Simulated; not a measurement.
# States across W/AlN/Mo

The density of states of W/AlN/Mo, layer by layer along the current (PBE). Dotted lines bound the barrier, the dashed one is the Fermi level; the scale's end colour stands for higher values too. The parts are W bcc (001), AlN zinc blende (001) and Mo bcc (001). To fit on one net, parts of the stack are strained in the plane by up to 1.9 %. Spin–orbit coupling is left out. The barrier's end planes leave it with Al₅N₄ in the cell rather than whole units of AlN. The stack stands between vacuum, so its outermost layers are free surfaces.

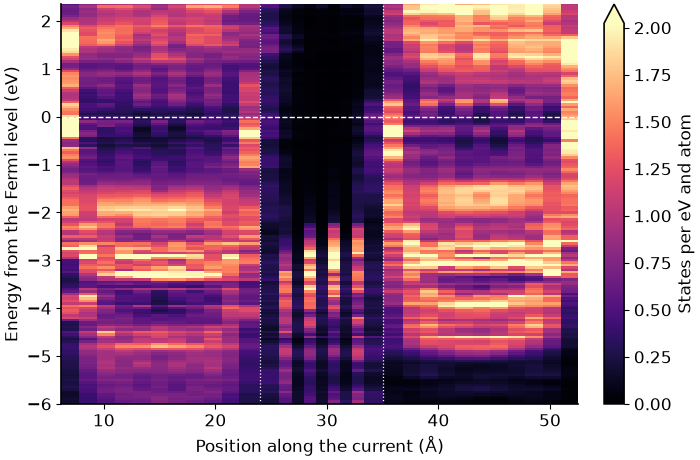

Within 0.15 eV of the Fermi level the layers inside the left electrode have 0.27 to 0.46 states per eV and atom and those inside the right one 0.28 to 0.59; the barrier's first layer has 0.42 (Al), its last one 0.58 (Al), and those between them 0.015 to 0.14 (N) and 0.0076 to 0.036 (Al). States of a metal reach a little way into an insulator beside it; here few of them are left in the middle. Only some of the empty bands were computed, so the map stops below the last of them and may lack states near its top.

Run time: 6.9 min on 4 threads of Arm Neoverse V1, shared host (SCF, transmission and DOS, PBE, Al5Mo11W11N4, 31 atoms, k-mesh 8×8×1, cutoff 420 eV).
